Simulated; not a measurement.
# Si32C32F: geometry relaxation (part 1 of 3)

The run: geometry relaxation of Si32C32F (defect cell, 65 atoms in the cell). Method and program: DFT, PBEsol, PAW, plane waves.

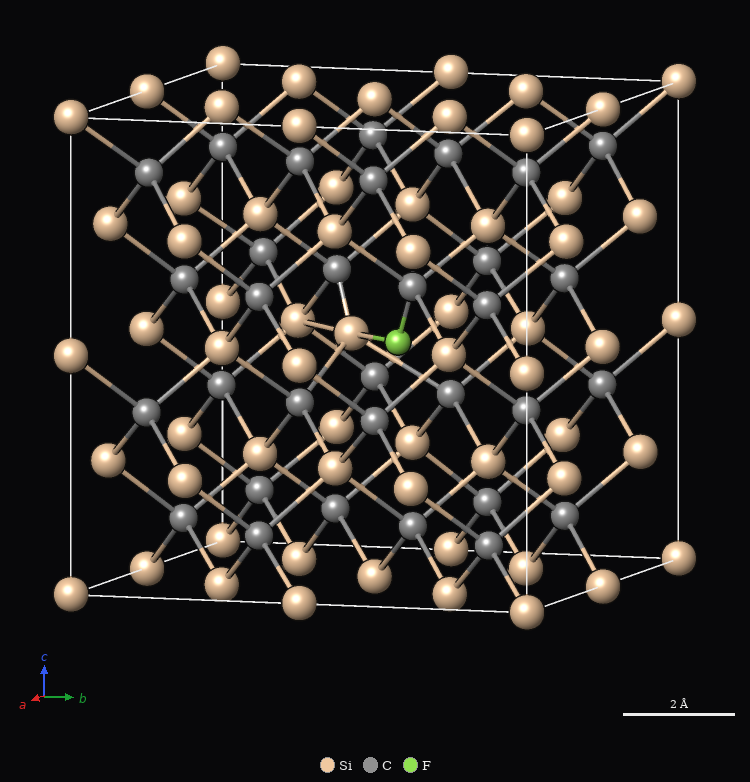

**Figure 1.** The starting structure (ball-and-stick view of the cell of the calculation, seen slightly off an axis).

## Input
```yaml
crystal:
  lattice:
    - [8.713706, 0.000000, 0.000000]
    - [0.000000, 8.713706, 0.000000]
    - [0.000000, 0.000000, 8.713706]
  atoms:
    - { symbol: Si, position: [0.000101, 0.000987, 0.000958] }
    - { symbol: Si, position: [0.998264, 0.000365, 0.500749] }
    - { symbol: Si, position: [0.997173, 0.500700, 0.001076] }
    - { symbol: Si, position: [0.000185, 0.502033, 0.498931] }
    - { symbol: Si, position: [0.496974, 0.000166, 0.997853] }
    - { symbol: Si, position: [0.499678, 0.000041, 0.500536] }
    - { symbol: Si, position: [0.500267, 0.500324, 0.000830] }
    - { symbol: Si, position: [0.425933, 0.424936, 0.498849], spin: 0.167 }
    - { symbol: Si, position: [0.248799, 0.251007, 0.999780] }
    - { symbol: Si, position: [0.250263, 0.248842, 0.499086] }
    - { symbol: Si, position: [0.248708, 0.748484, 0.998376] }
    - { symbol: Si, position: [0.248484, 0.752929, 0.501642] }
    - { symbol: Si, position: [0.751831, 0.248821, 0.002587] }
    - { symbol: Si, position: [0.754968, 0.250228, 0.498681] }
    - { symbol: Si, position: [0.755401, 0.750010, 0.001741] }
    - { symbol: Si, position: [0.750634, 0.746348, 0.502629] }
    - { symbol: Si, position: [0.250282, 0.999976, 0.252428] }
    - { symbol: Si, position: [0.253741, 0.000060, 0.746099] }
    - { symbol: Si, position: [0.252453, 0.500552, 0.252996] }
    - { symbol: Si, position: [0.253640, 0.501409, 0.752340] }
    - { symbol: Si, position: [0.749051, 0.999045, 0.253061] }
    - { symbol: Si, position: [0.748913, 0.003358, 0.749300] }
    - { symbol: Si, position: [0.750073, 0.496876, 0.255255] }
    - { symbol: Si, position: [0.751713, 0.496428, 0.751698] }
    - { symbol: Si, position: [0.000218, 0.250899, 0.247956] }
    - { symbol: Si, position: [0.997454, 0.248924, 0.749447] }
    - { symbol: Si, position: [0.001159, 0.746655, 0.249878] }
    - { symbol: Si, position: [0.001292, 0.751814, 0.746685] }
    - { symbol: Si, position: [0.498393, 0.248477, 0.247911] }
    - { symbol: Si, position: [0.503239, 0.250631, 0.750940] }
    - { symbol: Si, position: [0.501143, 0.749738, 0.250689] }
    - { symbol: Si, position: [0.506764, 0.751041, 0.745728] }
    - { symbol: C, position: [0.123017, 0.122376, 0.125252] }
    - { symbol: C, position: [0.121378, 0.130302, 0.623581] }
    - { symbol: C, position: [0.125635, 0.622681, 0.119080] }
    - { symbol: C, position: [0.126477, 0.622464, 0.623936] }
    - { symbol: C, position: [0.624053, 0.122375, 0.122971] }
    - { symbol: C, position: [0.624779, 0.124800, 0.623064] }
    - { symbol: C, position: [0.624594, 0.625539, 0.124824] }
    - { symbol: C, position: [0.628038, 0.626158, 0.626574], spin: 0.167 }
    - { symbol: C, position: [0.374493, 0.372323, 0.124267] }
    - { symbol: C, position: [0.375243, 0.376123, 0.625731], spin: 0.167 }
    - { symbol: C, position: [0.373081, 0.875432, 0.127600] }
    - { symbol: C, position: [0.372600, 0.874267, 0.625266] }
    - { symbol: C, position: [0.876842, 0.372085, 0.124326] }
    - { symbol: C, position: [0.878527, 0.373243, 0.624744] }
    - { symbol: C, position: [0.871967, 0.874601, 0.121675] }
    - { symbol: C, position: [0.878450, 0.872808, 0.625893] }
    - { symbol: C, position: [0.377159, 0.123373, 0.373653] }
    - { symbol: C, position: [0.378588, 0.127302, 0.872997] }
    - { symbol: C, position: [0.375782, 0.625866, 0.373441], spin: 0.167 }
    - { symbol: C, position: [0.374634, 0.619955, 0.877163] }
    - { symbol: C, position: [0.870809, 0.123605, 0.372074] }
    - { symbol: C, position: [0.872716, 0.129433, 0.874977] }
    - { symbol: C, position: [0.875430, 0.625375, 0.373500] }
    - { symbol: C, position: [0.873073, 0.621867, 0.877403] }
    - { symbol: C, position: [0.127713, 0.376646, 0.372985] }
    - { symbol: C, position: [0.120981, 0.370635, 0.877580] }
    - { symbol: C, position: [0.126210, 0.874974, 0.374742] }
    - { symbol: C, position: [0.126293, 0.876427, 0.874853] }
    - { symbol: C, position: [0.620646, 0.376428, 0.374067], spin: 0.167 }
    - { symbol: C, position: [0.621370, 0.377035, 0.879536] }
    - { symbol: C, position: [0.622192, 0.873447, 0.376728] }
    - { symbol: C, position: [0.627958, 0.875332, 0.875874] }
    - { symbol: F, position: [0.572997, 0.575672, 0.502979], spin: 0.167 }
  symmetry: { detect: false }
kpoints:
  mp_grid: { grid: [1, 1, 1], shift: [0.25, 0.25, 0.25] }
hamiltonian:
  xc: pbesol
magnetization:
  spin_polarized: true
scf:
  occupations: { method: fermi_dirac, width: 0.01 }
relax:
  f_tol: 0.03
  max_steps: 80
  escape_saddle: false
  adjacent_minimum: "off"
output:
  forces: true
  eigenvalues: true
  populations: true
  write_density: true
  write_potential: true
  elf: true
  volumetric_format: npy
```

Command:
```bash
dft run in.yaml --threads 8 --pin off --max-ram 13300MiB --runs-dir r --events-out ev --progress --plain
```

## Log
```
Pseudopotentials: kind: paw
Functional definition: PBEsol
  exchange = pbesol_x
  correlation = pbesol_c
Crystal: 65 atoms, lattice volume = 661.620 Å³
Basis set: ecut = 420 eV, 13037 PW (Γ), exchange–correlation on 120×120×120 points (8 copies of the dense FFT grid, shifted against one another)
Bands: 198, of which v1, the nominal top of the filled ones, is band 132 counted from 1 (131 counted from 0)
Symmetry: 1 space group operations
k-points: 1
Non-local potential: Si, projectors of the file, l = 0: 2, l = 1: 2, l = 2: 2
Non-local potential: C, projectors of the file, l = 0: 2, l = 1: 2, l = 2: 1
Non-local potential: F, projectors of the file, l = 0: 2, l = 1: 2, l = 2: 1
PAW form: soft (Blöchl's): semilocal exchange-correlation on the pseudo side does not see the compensation charge
PAW frozen core: Si, regenerated for the run's functional, and the local potential with it (the file was generated under x = pbe(κ = 0.804, μ = 0.2195149727645171), c = pbe(β = 0.06672455060314922))
PAW frozen core: C, regenerated for the run's functional, and the local potential with it (the file was generated under x = pbe(κ = 0.804, μ = 0.2195149727645171), c = pbe(β = 0.06672455060314922))
PAW frozen core: F, regenerated for the run's functional, and the local potential with it (the file was generated under x = pbe(κ = 0.804, μ = 0.2195149727645171), c = pbe(β = 0.06672455060314922))
PAW one-centre angular grid: Si, 110 points (default); XC on 64 Gauss nodes
PAW one-centre angular grid: C, 110 points (default); XC on 64 Gauss nodes
PAW one-centre angular grid: F, 110 points (default); XC on 64 Gauss nodes
Initial density: superposition of atomic densities (chi_scale 0.1, normalization cell, long waves kept (reshape's long-wave potential 0.92 eV rms))
Starting moments: Σ|m| = 1.002 μB on 6 of 65 sites
Initial wavefunctions: pseudopotential atomic-orbital guess
Functional: x = pbesol(κ = 0.804, μ = 0.12345679012345678), c = pbesol(β = 0.046)
SCF iter   1: F=—  HF=-28673.318328 eV  |F-HF|=—  |Δ(HF+E_count)|=         —  Δρ=1.08e-1 (↑1.08e-1 ↓1.07e-1)  dr2=4.98e2  dr2_m=4.43e-2  M=0.812 μB ∫|m|=0.857 μB  β_m=0.30  ethr=3.10e-3  ⟨swp⟩=7.0  Hψ=1994  notcnv=0  defer=47
preconditioner: auto → Resta (q_TF=auto, 2.339 Å⁻¹)  ε∞=4.3  [insulator: Δε(μ)=0.045 eV  Ē_g=12.849 eV  σ=0.010 eV  W_gap=0.81  n_scr=146 (ndim 8)  ℏωp=23.4 eV  f_vac=0.000  D(μ)=17.05/eV (n_scr^D=92)  ε∞_Penn≈4.3]
spin=Collinear: Resta preconditioning applied to the charge; magnetization (m = ρ↑ − ρ↓) channel mixes plain (no charge-response kernel on spin).
SCF iter   2: F=—  HF=-28601.172935 eV  |F-HF|=—  |Δ(HF+E_count)|=    7.21e1  Δρ=5.02e-2 (↑4.83e-2 ↓5.02e-2)  dr2=6.56e1  dr2_m=6.35e-2  M=0.860 μB ∫|m|=0.894 μB  β_m=0.30  ethr=3.10e-3  ⟨swp⟩=5.0  Hψ=1678  notcnv=0  defer=120
SCF iter   3: F=—  HF=-28586.116329 eV  |F-HF|=—  |Δ(HF+E_count)|=    1.51e1  Δρ=2.69e-2 (↑2.58e-2 ↓2.69e-2)  dr2=1.83e1  dr2_m=3.53e-2  M=0.990 μB ∫|m|=1.016 μB  β_m=0.30  ethr=3.10e-3  ⟨swp⟩=3.0  Hψ=740  notcnv=0  defer=120
SCF iter   4: F=—  HF=-28580.984877 eV  |F-HF|=—  |Δ(HF+E_count)|=    5.13e0  Δρ=1.12e-2 (↑1.12e-2 ↓1.08e-2)  dr2=2.09e0  dr2_m=1.81e-2  M=0.998 μB ∫|m|=1.026 μB  β_m=0.30  ethr=3.10e-3  ⟨swp⟩=3.0  Hψ=740  notcnv=0  defer=120
SCF iter   5: F=—  HF=-28580.527157 eV  |F-HF|=—  |Δ(HF+E_count)|=   4.58e-1  Δρ=3.86e-3 (↑2.89e-3 ↓3.86e-3)  dr2=1.73e-1  dr2_m=1.15e-2  M=1.000 μB ∫|m|=1.032 μB  β_m=0.30  ethr=7.95e-4  ⟨swp⟩=4.0  Hψ=568  notcnv=0  defer=120
SCF iter   6: F=—  HF=-28580.510106 eV  |F-HF|=—  |Δ(HF+E_count)|=   1.71e-2  Δρ=2.09e-3 (↑1.57e-3 ↓2.09e-3)  dr2=4.28e-2  dr2_m=6.46e-3  M=1.000 μB ∫|m|=1.037 μB  β_m=0.30  ethr=6.57e-5  ⟨swp⟩=2.0  Hψ=732  notcnv=0  defer=120
SCF iter   7: F=—  HF=-28580.509472 eV  |F-HF|=—  |Δ(HF+E_count)|=   6.34e-4  Δρ=1.07e-3 (↑1.07e-3 ↓8.67e-4)  dr2=4.80e-3  dr2_m=3.63e-3  M=1.000 μB ∫|m|=1.042 μB  β_m=0.30  ethr=1.63e-5  ⟨swp⟩=3.5  Hψ=565  notcnv=0  defer=120
Mixer restart at iter 7: flushing history
spin-set hold released at iteration 7 (site moments contracting): the magnetisation degrees of freedom join the quasi-Newton model from the next iteration; the mixer history was flushed
SCF iter   8: F=—  HF=-28580.511542 eV  |F-HF|=—  |Δ(HF+E_count)|=   2.07e-3  Δρ=7.43e-4 (↑7.43e-4 ↓6.70e-4)  dr2=2.22e-3  dr2_m=2.11e-3  M=1.000 μB ∫|m|=1.046 μB  β_m=0.65  ethr=1.83e-6  ⟨swp⟩=2.0  Hψ=546  notcnv=0  defer=120
SCF iter   9: F=—  HF=-28580.515774 eV  |F-HF|=—  |Δ(HF+E_count)|=   4.23e-3  Δρ=1.94e-4 (↑1.94e-4 ↓1.45e-4)  dr2=2.99e-4  dr2_m=8.47e-5  M=1.000 μB ∫|m|=1.059 μB  β_m=0.64  ethr=8.45e-7  ⟨swp⟩=3.0  Hψ=658  notcnv=0  defer=120
SCF iter  10: F=—  HF=-28580.515943 eV  |F-HF|=—  |Δ(HF+E_count)|=   1.68e-4  Δρ=3.55e-5 (↑3.32e-5 ↓3.55e-5)  dr2=1.17e-5  dr2_m=4.58e-6  M=1.000 μB ∫|m|=1.062 μB  β_m=0.82  ethr=1.14e-7  ⟨swp⟩=2.0  Hψ=543  notcnv=0  defer=120
SCF iter  11: F=—  HF=-28580.515950 eV  |F-HF|=—  |Δ(HF+E_count)|=   6.83e-6  Δρ=1.04e-5 (↑1.04e-5 ↓6.52e-6)  dr2=1.37e-6  dr2_m=1.13e-7  M=1.000 μB ∫|m|=1.062 μB  β_m=0.77  ethr=4.44e-9  ⟨swp⟩=23.5  Hψ=4435  notcnv=0
SCF iter  12: F=-28580.515949 eV  HF=-28580.515949 eV  |F-HF|=2.71e-9  |Δ(HF+E_count)|=   1.80e-7  Δρ=2.36e-6 (↑2.06e-6 ↓2.36e-6)  dr2=5.06e-8  dr2_m=1.79e-8  M=1.000 μB ∫|m|=1.062 μB  ethr=5.23e-10  ⟨swp⟩=9.0  Hψ=2267  notcnv=0
SCF 1 converged in 12 iterations: F = -28580.515949 eV  dr2 = 5.06e-8
  greatest PAW one-centre occupation: 0.944 electrons in one spin orbital (limit 2), on the F atom at site 64 (counted from 0), in its partial waves of l = 0
relax step   1: F+E_penalty+E_count = -28580.51594933 eV  Δ(F+E_penalty+E_count) = +0.000e0 eV  max|allowed force component| = 4.254e1 eV/Å  Δτ_max = 0.0000 Å  (12 SCF iters, dr2 threshold 2.25e-5 eV, accepted)
Initial density: handed on by an earlier stage of this run
Starting moments: Σ|m| = 1.002 μB on 6 of 65 sites; this step starts from the density that it was given
Initial wavefunctions: those handed on with the density
iter 1 solved again at ethr=8.20e-4 eV; its pass at ethr=3.10e-3 eV (dr2=2.16e0 eV) is discarded
SCF iter   1: F=—  HF=-28590.135341 eV  |F-HF|=—  |Δ(HF+E_count)|=         —  Δρ=1.04e-2 (↑1.04e-2 ↓1.03e-2)  dr2=2.20e0  dr2_m=4.17e-3  M=1.000 μB ∫|m|=1.065 μB  β_m=0.30  ethr=8.20e-4  ⟨swp⟩=1.0  Hψ=1419  notcnv=0  defer=110
preconditioner: auto → Resta (q_TF=auto, 2.339 Å⁻¹)  ε∞=4.8  [insulator: Δε(μ)=0.292 eV  Ē_g=12.015 eV  σ=0.010 eV  W_gap=1.00  n_scr=146 (ndim 8)  ℏωp=23.3 eV  f_vac=0.000  D(μ)=0.00/eV (n_scr^D=0)  ε∞_Penn≈4.8]
spin=Collinear: Resta preconditioning applied to the charge; magnetization (m = ρ↑ − ρ↓) channel mixes plain (no charge-response kernel on spin).
SCF iter   2: F=—  HF=-28589.695348 eV  |F-HF|=—  |Δ(HF+E_count)|=   4.40e-1  Δρ=6.66e-3 (↑6.66e-3 ↓6.64e-3)  dr2=8.01e-1  dr2_m=2.16e-3  M=1.000 μB ∫|m|=1.064 μB  β_m=0.53  ethr=8.20e-4  ⟨swp⟩=3.0  Hψ=550  notcnv=0  defer=110
SCF iter   3: F=—  HF=-28589.438536 eV  |F-HF|=—  |Δ(HF+E_count)|=   2.57e-1  Δρ=1.29e-3 (↑1.26e-3 ↓1.29e-3)  dr2=2.35e-2  dr2_m=1.68e-4  M=1.000 μB ∫|m|=1.061 μB  β_m=0.64  ethr=3.04e-4  ⟨swp⟩=3.0  Hψ=554  notcnv=0  defer=120
SCF iter   4: F=—  HF=-28589.433001 eV  |F-HF|=—  |Δ(HF+E_count)|=   5.54e-3  Δρ=2.49e-4 (↑2.49e-4 ↓2.44e-4)  dr2=9.62e-4  dr2_m=1.01e-5  M=1.000 μB ∫|m|=1.061 μB  β_m=0.77  ethr=8.94e-6  ⟨swp⟩=2.0  Hψ=672  notcnv=0  defer=120
SCF iter   5: F=—  HF=-28589.433015 eV  |F-HF|=—  |Δ(HF+E_count)|=   1.42e-5  Δρ=9.40e-5 (↑9.11e-5 ↓9.40e-5)  dr2=1.70e-4  dr2_m=5.70e-7  M=1.000 μB ∫|m|=1.061 μB  β_m=0.72  ethr=3.66e-7  ⟨swp⟩=2.0  Hψ=539  notcnv=0  defer=120
relax step   2: F+E_penalty+E_count = -28589.43298342 eV  Δ(F+E_penalty+E_count) = -8.917e0 eV  max|allowed force component| = 1.627e1 eV/Å  Δτ_max = 0.1973 Å  (6 SCF iters, dr2 threshold 1.00e-4 eV, accepted)
preconditioner: auto → Resta (q_TF=auto, 2.339 Å⁻¹)  ε∞=4.8  [insulator: Δε(μ)=0.284 eV  Ē_g=12.013 eV  σ=0.010 eV  W_gap=1.00  n_scr=146 (ndim 8)  ℏωp=23.3 eV  f_vac=0.000  D(μ)=0.00/eV (n_scr^D=0)  ε∞_Penn≈4.8]
spin=Collinear: Resta preconditioning applied to the charge; magnetization (m = ρ↑ − ρ↓) channel mixes plain (no charge-response kernel on spin).
relax step   3: F+E_penalty+E_count = -28592.31247878 eV  Δ(F+E_penalty+E_count) = -2.879e0 eV  max|allowed force component| = 5.172e0 eV/Å  Δτ_max = 0.1917 Å  (6 SCF iters, dr2 threshold 1.00e-4 eV, accepted)
preconditioner: auto → Resta (q_TF=auto, 2.339 Å⁻¹)  ε∞=4.8  [insulator: Δε(μ)=0.257 eV  Ē_g=12.022 eV  σ=0.010 eV  W_gap=1.00  n_scr=146 (ndim 8)  ℏωp=23.3 eV  f_vac=0.000  D(μ)=0.00/eV (n_scr^D=0)  ε∞_Penn≈4.8]
spin=Collinear: Resta preconditioning applied to the charge; magnetization (m = ρ↑ − ρ↓) channel mixes plain (no charge-response kernel on spin).
relax step   4: F+E_penalty+E_count = -28593.01065625 eV  Δ(F+E_penalty+E_count) = -6.982e-1 eV  max|allowed force component| = 5.741e-1 eV/Å  Δτ_max = 0.1837 Å  (5 SCF iters, dr2 threshold 1.00e-4 eV, accepted)
preconditioner: auto → Resta (q_TF=auto, 2.339 Å⁻¹)  ε∞=4.8  [insulator: Δε(μ)=0.253 eV  Ē_g=12.020 eV  σ=0.010 eV  W_gap=1.00  n_scr=146 (ndim 8)  ℏωp=23.3 eV  f_vac=0.000  D(μ)=0.00/eV (n_scr^D=0)  ε∞_Penn≈4.8]
spin=Collinear: Resta preconditioning applied to the charge; magnetization (m = ρ↑ − ρ↓) channel mixes plain (no charge-response kernel on spin).
relax step   5: F+E_penalty+E_count = -28593.01964286 eV  Δ(F+E_penalty+E_count) = -8.987e-3 eV  max|allowed force component| = 3.727e-1 eV/Å  Δτ_max = 0.1041 Å  (6 SCF iters, dr2 threshold 2.06e-5 eV, accepted)
preconditioner: auto → Resta (q_TF=auto, 2.339 Å⁻¹)  ε∞=4.8  [insulator: Δε(μ)=0.245 eV  Ē_g=12.012 eV  σ=0.010 eV  W_gap=1.00  n_scr=146 (ndim 8)  ℏωp=23.3 eV  f_vac=0.000  D(μ)=0.00/eV (n_scr^D=0)  ε∞_Penn≈4.8]
spin=Collinear: Resta preconditioning applied to the charge; magnetization (m = ρ↑ − ρ↓) channel mixes plain (no charge-response kernel on spin).
```

The PBEsol relaxation behind this (65 atoms in its input) took 55 s of wall time on 8 threads of Intel Xeon 6975P-C. The host was shared with other jobs. The program was a development build.
